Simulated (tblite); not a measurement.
# CH3ClF2Si (SMILES F[SiH](F)CCl) at IPEA1-xTB

What is the energy change on altering one bond length of CH3ClF2Si at IPEA1-xTB? 

The results are computed with tblite 0.8.0.

32 further runs of the same task are left out: 32 set aside as unsound or not needed.

## 1. Starting point

CH3ClF2Si: 8 atoms, total charge 0, spin state singlet. SMILES: `F[SiH](F)CCl`. The coordinates come from a GFN2-xTB relaxation. This is one conformer, not always the lowest.

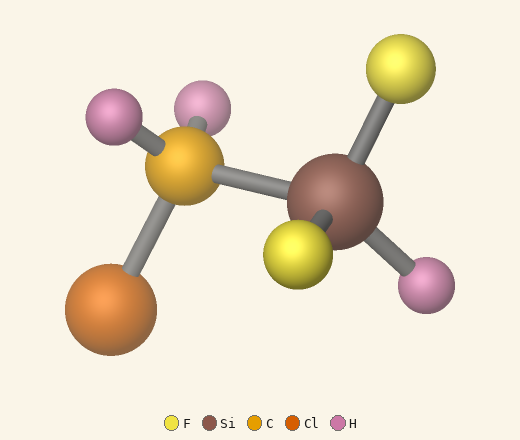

Viewed from a chosen angle; fluorine yellow, silicon brown, carbon amber, chlorine orange, hydrogen pink.

## 2. Energy and gradient at IPEA1-xTB

calc.py

```python
# IPEA1-xTB energy and gradient with ASE
import json
import numpy as np
from ase import Atoms
from tblite.ase import TBLite
from ase.units import kcal, mol as mol_
from ase.units import Debye

mol = Atoms(
    symbols=["F", "Si", "F", "C", "Cl", "H", "H", "H"],
    positions=[
        [-0.112730, -1.117290, 1.786310],
        [0.486400, -0.021870, 0.788250],
        [1.904910, -0.641460, 0.410540],
        [-0.617930, 0.000530, -0.755770],
        [-0.120740, 1.307930, -1.878760],
        [0.676380, 1.221160, 1.487100],
        [-1.664230, 0.181480, -0.518450],
        [-0.552060, -0.930490, -1.319220],
    ],
)
start = mol.get_positions()

mol.calc = TBLite(method="IPEA1-xTB", accuracy=0.1, spin_polarization=1.0, verbosity=0)
print(f"E: {mol.get_potential_energy() / (kcal / mol_):.6f} kcal/mol")
print(f"Dipole: {np.linalg.norm(mol.get_dipole_moment()) / Debye:.4f} D")
for a, q in zip(mol, mol.get_charges()):
    print(f"{a.symbol}{a.index + 1} {q:+.4f}")
print("Forces (eV/angstrom):")
for a, F in zip(mol, mol.get_forces()):
    print(f"{a.symbol:<2} {F[0]:11.6f} {F[1]:11.6f} {F[2]:11.6f}")
json.dump(dict(energy=mol.get_potential_energy(), forces=mol.get_forces().tolist(), dipole=mol.get_dipole_moment().tolist(), charges=mol.get_charges().tolist(),
               symbols=mol.get_chemical_symbols(), start=start.tolist(), final=mol.positions.tolist()), open("results.json", "w"))
```

Launch:

```
$ python calc.py
```

Standard output:

```text
E: -13395.565598 kcal/mol
Dipole: 2.0769 D
F1 -0.1692
Si2 +0.4101
F3 -0.1608
C4 -0.0095
Cl5 -0.1660
H6 -0.0183
H7 +0.0567
H8 +0.0570
Forces (eV/angstrom):
F     0.055610    0.619624   -0.337618
Si    0.575663   -0.386528    0.374096
F    -0.485840    0.504074    0.007496
C     0.357843    0.226421    0.349618
Cl   -0.032311   -0.409353    0.476889
H    -0.070465   -0.573263   -0.335905
H    -0.225394   -0.015475   -0.322230
H    -0.175106    0.034501   -0.212347
```

It took 0.7 s on 1 thread of Intel Xeon at 2.50GHz (Skylake/Cascade Lake), shared host.

## 3. The distorted shape

calc.py

```python
import json
import numpy as np
from ase import Atoms
from ase.units import Bohr
from tblite.ase import TBLite
from ase.units import kcal, mol as mol_
from ase.units import Debye

system = Atoms(["F", "Si", "F", "C", "Cl", "H", "H", "H"], positions=Bohr * np.array([
    [-0.494897, -2.852564, 4.012284],
    [0.637295, -0.782520, 2.126223],
    [3.317890, -1.953376, 1.412455],
    [-1.449586, -0.740191, -0.791551],
    [-0.228166, 2.471629, -3.550342],
    [0.996305, 1.566466, 3.446859],
    [-3.426807, -0.398245, -0.343082],
    [-1.325110, -2.499563, -1.856318],
]))
start = system.get_positions()

system.calc = TBLite(
    method="IPEA1-xTB",
    multiplicity=1,
    accuracy=0.1,
    spin_polarization=1.0,
)
print(f"Potential energy: {system.get_potential_energy() / (kcal / mol_):.6f} kcal/mol")
print(f"Dipole: {np.linalg.norm(system.get_dipole_moment()) / Debye:.4f} D")
print("Charges:", np.round(system.get_charges(), 4))
print("Forces (eV/angstrom):")
for a, F in zip(system, system.get_forces()):
    print(f"{a.symbol:<2} {F[0]:11.6f} {F[1]:11.6f} {F[2]:11.6f}")
json.dump(dict(energy=system.get_potential_energy(), forces=system.get_forces().tolist(), dipole=system.get_dipole_moment().tolist(), charges=system.get_charges().tolist(),
               symbols=system.get_chemical_symbols(), start=start.tolist(), final=system.positions.tolist()), open("results.json", "w"))
```

Launch:

```
$ python calc.py
```

Standard output:

```text
------------------------------------------------------------
  cycle        total energy    energy error   density error
------------------------------------------------------------
      1     -21.12131085212  -2.1220280E+01   3.3700422E-01
      2     -21.23368578030  -1.1237493E-01   2.2965532E-01
      3     -21.21271697402   2.0968806E-02   1.1888937E-01
      4     -21.25439559967  -4.1678626E-02   5.5461261E-02
      5     -21.27500007698  -2.0604477E-02   1.1354019E-02
      6     -21.27586309882  -8.6302184E-04   3.1765383E-03
      7     -21.27594652434  -8.3425523E-05   8.4632134E-04
      8     -21.27595176661  -5.2422715E-06   2.5241810E-04
      9     -21.27595225373  -4.8711966E-07   4.2670871E-05
     10     -21.27595226770  -1.3963991E-08   1.7478748E-05
     11     -21.27595226975  -2.0497275E-09   3.1068058E-06
     12     -21.27595226978  -3.5655034E-11   5.0928796E-07
------------------------------------------------------------

 total:                                   0.032 sec
Potential energy: -13350.861615 kcal/mol
Dipole: 3.0595 D
Charges: [-0.1607  0.4205 -0.1564  0.0125 -0.2611 -0.0125  0.0787  0.079 ]
Forces (eV/angstrom):
F    -0.022230    0.681139   -0.530363
Si    0.760582   -0.071681    0.053542
F    -0.567644    0.478142    0.014117
C     1.165185    1.784801   -0.744954
Cl   -1.286430   -3.403332    2.941949
H    -0.098581   -0.565226   -0.307235
H    -0.011097    0.543737   -0.754835
H     0.060214    0.552420   -0.672220
```

It took 0.55 s on 1 thread of Intel Xeon at 2.50GHz (Skylake/Cascade Lake), shared host.

## 4. Results

At IPEA1-xTB:

| quantity | value |
| --- | --- |
| first shape: total energy | -21.34719 Eh |
| first shape: dipole moment | 2.08 D |
| first shape: largest force on an atom | 0.788 eV/Å |
| distorted shape: total energy | -21.27595 Eh |
| distorted shape: dipole moment | 3.06 D |
| distorted shape: largest force on an atom | 4.679 eV/Å |
| energy change with the C4–Cl5 bond stretched from 1.794 to 2.332 Å | 1.939 eV |

In words: With the C4–Cl5 bond stretched from 1.794 to 2.332 Å the energy rises by 1.94 eV (187 kJ/mol). The first shape isn't relaxed at this level, so the change isn't measured from a minimum. The largest force (first shape) is 0.79 eV/Å: the shape isn't a stationary point for this species at this level. Mulliken charges (first shape) run from -0.17 on F1 to +0.41 on Si2.
